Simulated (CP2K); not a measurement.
# C2F6 (SMILES FC(F)(F)C(F)(F)F) at GFN1-xTB

Aim: the vertical singlet–triplet gap of C2F6 at GFN1-xTB, from 2 runs. 

Program for the calculation: CP2K 2026.2.

4 further runs of the same task are left out: 4 set aside as unsound or not needed.

**1. The system as given**

C2F6: 8 atoms, total charge 0, spin state singlet. SMILES: `FC(F)(F)C(F)(F)F`. Geometry: relaxed at PBE0-D4/def2-TZVP.

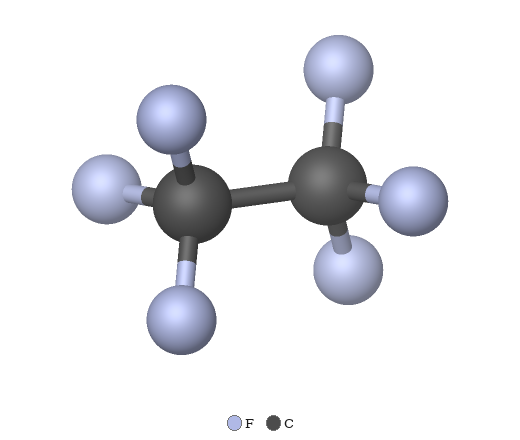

Viewed from a chosen angle; fluorine light blue, carbon dark grey.

**2. A single-point energy at GFN1-xTB**

Contents of run.inp:

```
&GLOBAL
    PROJECT run
    RUN_TYPE ENERGY
    PRINT_LEVEL MEDIUM
&END GLOBAL

&FORCE_EVAL
    METHOD Quickstep
    &DFT
        ! Quickstep
        &QS
            METHOD XTB
            EPS_DEFAULT 1.0E-10
            &XTB
                GFN_TYPE 1
                CHECK_ATOMIC_CHARGES F
            &END XTB
        &END QS
        &POISSON
            PERIODIC NONE
            POISSON_SOLVER ANALYTIC
        &END POISSON
        &SCF
            SCF_GUESS ATOMIC
            EPS_SCF 1.0E-06
            MAX_SCF 30
            &OT
                MINIMIZER DIIS
                PRECONDITIONER FULL_ALL
            &END OT
            &OUTER_SCF
                EPS_SCF 1.0E-06
                MAX_SCF 8
            &END OUTER_SCF
        &END SCF
        ! extra output
        &PRINT
            &MOMENTS
                PERIODIC F
                REFERENCE COM
                MAX_MOMENT 1
            &END MOMENTS
            &MO_CUBES
                NLUMO 1
                NHOMO -1
                WRITE_CUBE F
            &END MO_CUBES
            &HIRSHFELD OFF
            &END HIRSHFELD
        &END PRINT
    &END DFT
    ! structure
    &SUBSYS
        ! vacuum box
        &CELL
            ABC 15.2 15 14.3
            PERIODIC NONE
        &END CELL
        &COORD
            F      1.065570    -0.767260     1.152000
            C      0.662650    -0.397300    -0.054910
            F      1.596070     0.361280    -0.610920
            F      0.478560    -1.476610    -0.801220
            C     -0.662670     0.397270     0.054890
            F     -0.477000     1.479670     0.796360
            F     -1.068680     0.762200    -1.152500
            F     -1.594500    -0.359250     0.616310
        &END COORD
        &TOPOLOGY
            &CENTER_COORDINATES
            &END CENTER_COORDINATES
        &END TOPOLOGY
    &END SUBSYS
&END FORCE_EVAL
```

On the command line:

```
$ OMP_NUM_THREADS=1 cp2k.psmp -i run.inp -o run.out
```

The program printed (excerpt; [...] marks lines left out):

```text
CP2K| version string:                                       CP2K version 2026.2
[...]
 GLOBAL| Method name                                                        CP2K
[...]
 GLOBAL| Run type                                                         ENERGY
[...]
                             - Atoms:                                          8
[...]
                             - Spherical basis functions:                     32
[...]
 Number of electrons:                                                         50
[...]
     1 OT DIIS     0.15E+00    0.0     0.15735759       -34.5529392286 -3.46E+01
[...]
    11 OT DIIS     0.15E+00    0.0     0.00000072       -35.0835047842 -5.65E-10
  *** SCF run converged in    11 steps ***
[...]
 TB_DIPOLE| Moment [Debye]         -0.00014509      -0.00019656      -0.00015547
 TB_DIPOLE| Derivative [a.u.]       0.00000000       0.00000000       0.00000000
[...]
 ENERGY| Total FORCE_EVAL ( QS ) energy [hartree]            -35.083504784216707
[...]
```

It took 2.8 s on 1 thread of AMD EPYC (Zen 3), shared host; peak memory 0.19 GiB.

**3. The triplet at the same level**

Contents of job.inp:

```
&GLOBAL
  PROJECT job
  RUN_TYPE ENERGY
  PRINT_LEVEL MEDIUM
&END GLOBAL

&FORCE_EVAL
  METHOD QUICKSTEP
  &DFT
    MULTIPLICITY 3
    UKS T
    # Quickstep
    &QS
      METHOD XTB
      EPS_DEFAULT 1.0E-10
      &XTB
        GFN_TYPE 1
        CHECK_ATOMIC_CHARGES F
      &END XTB
    &END QS
    # isolated system
    &POISSON
      PERIODIC NONE
      POISSON_SOLVER ANALYTIC
    &END POISSON
    &SCF
      SCF_GUESS ATOMIC
      EPS_SCF 1.0E-06
      MAX_SCF 30
      &OT
        MINIMIZER DIIS
        PRECONDITIONER FULL_ALL
      &END OT
      &OUTER_SCF
        EPS_SCF 1.0E-06
        MAX_SCF 8
      &END OUTER_SCF
    &END SCF
    # extra output
    &PRINT
      &MOMENTS
        PERIODIC F
        REFERENCE COM
        MAX_MOMENT 1
      &END MOMENTS
      &MO_CUBES
        NLUMO 1
        NHOMO -1
        WRITE_CUBE F
      &END MO_CUBES
      &HIRSHFELD OFF
      &END HIRSHFELD
    &END PRINT
  &END DFT
  &SUBSYS
    # box in angstrom
    &CELL
      ABC 15.2 15 14.3
      PERIODIC NONE
    &END CELL
    &COORD
      F      1.065570    -0.767260     1.152000
      C      0.662650    -0.397300    -0.054910
      F      1.596070     0.361280    -0.610920
      F      0.478560    -1.476610    -0.801220
      C     -0.662670     0.397270     0.054890
      F     -0.477000     1.479670     0.796360
      F     -1.068680     0.762200    -1.152500
      F     -1.594500    -0.359250     0.616310
    &END COORD
    &TOPOLOGY
      &CENTER_COORDINATES
      &END CENTER_COORDINATES
    &END TOPOLOGY
  &END SUBSYS
&END FORCE_EVAL
```

On the command line:

```
$ OMP_NUM_THREADS=1 cp2k.psmp -i job.inp > job.out 2>&1
```

The program printed (excerpt; [...] marks lines left out):

```text
CP2K| version string:                                       CP2K version 2026.2
[...]
 GLOBAL| Method name                                                        CP2K
[...]
 GLOBAL| Run type                                                         ENERGY
[...]
                             - Atoms:                                          8
[...]
                             - Spherical basis functions:                     32
[...]
 Number of electrons:                                                         26
[...]
     1 OT DIIS     0.15E+00    0.1     0.08704322       -34.0767509095 -3.41E+01
[...]
    10 OT DIIS     0.15E+00    0.0     0.00000067       -34.6173349626 -1.00E-07
  *** SCF run converged in    10 steps ***
[...]
 TB_DIPOLE| Moment [Debye]         -0.00073235      -0.00101217      -0.00198984
 TB_DIPOLE| Derivative [a.u.]       0.00000000       0.00000000       0.00000000
[...]
 ENERGY| Total FORCE_EVAL ( QS ) energy [hartree]            -34.617334962560079
[...]
```

It took 4.2 s on 1 thread of AMD EPYC (Zen 3), shared host; peak memory 0.19 GiB.

**4. Summary of results**

Level: GFN1-xTB.

| quantity | value |
| --- | --- |
| singlet: total energy | -35.08350 Eh |
| singlet: dipole moment (from atomic charges alone) | 0.00 D |
| singlet: HOMO energy | -15.00 eV |
| singlet: dispersion energy | -4.99 kJ/mol |
| triplet: total energy | -34.61733 Eh |
| triplet: dipole moment (from atomic charges alone) | 0.00 D |
| triplet: HOMO energy (highest over α and β) | -2.10 eV |
| triplet: dispersion energy | -4.99 kJ/mol |
| vertical energy of the triplet above the singlet | 12.685 eV |

The method runs without spin polarisation, so open shells lack the exchange term that lowers high spin: such gaps come out too high and can have the wrong sign. At this shape the triplet lies 12.69 eV (293 kcal/mol) above the singlet.
